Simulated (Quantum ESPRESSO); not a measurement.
# The band structure of WSeS

A single layer of WSeS with a hexagonal cell, 3.3 Å from its lowest to its highest nuclei, with a = 3.253 Å in the plane. These bands were taken from a PBE calculation by Quantum ESPRESSO (a plane-wave cutoff of 1061 eV). Dots are the computed points. Zero is the top of the valence band.

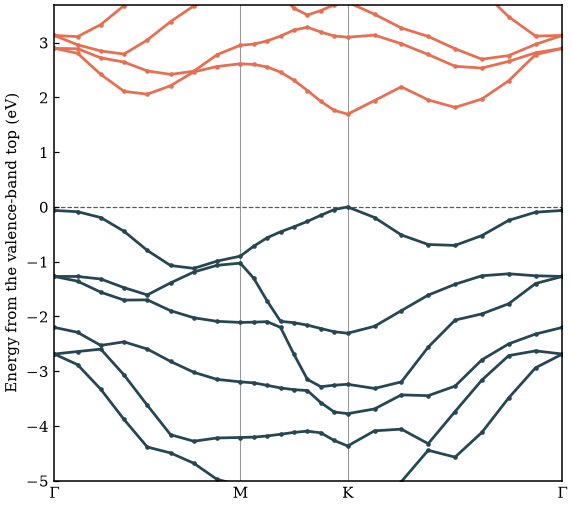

## Exercises

1. Where on the path is the highest filled state?
2. Where does the lowest empty state lie?
3. Is the gap on this path direct, and how large is it?

## Answers

1. At K.
2. At K.
3. Direct, 1.69 eV.

Gaps from PBE tend to fall short of measured ones, often by a third or more. Spin–orbit coupling is left out.

Wall times in the study that this comes from, which may hold more runs than are used here (Quantum ESPRESSO's pw.x, PBE, WSeS, 3 atoms, cutoff 78 Ry), all on 4 MPI ranks of Arm Neoverse V1, shared host:

| run | k-mesh | wall time |
| --- | --- | --- |
| SCF | 12×12×1 | 34 s |
| bands at fixed density | – | 13 s |

Each time is that of one step. Some steps read the files of earlier runs, which need not all be listed here.

[This study's Quantum ESPRESSO runs used version 7.5.]
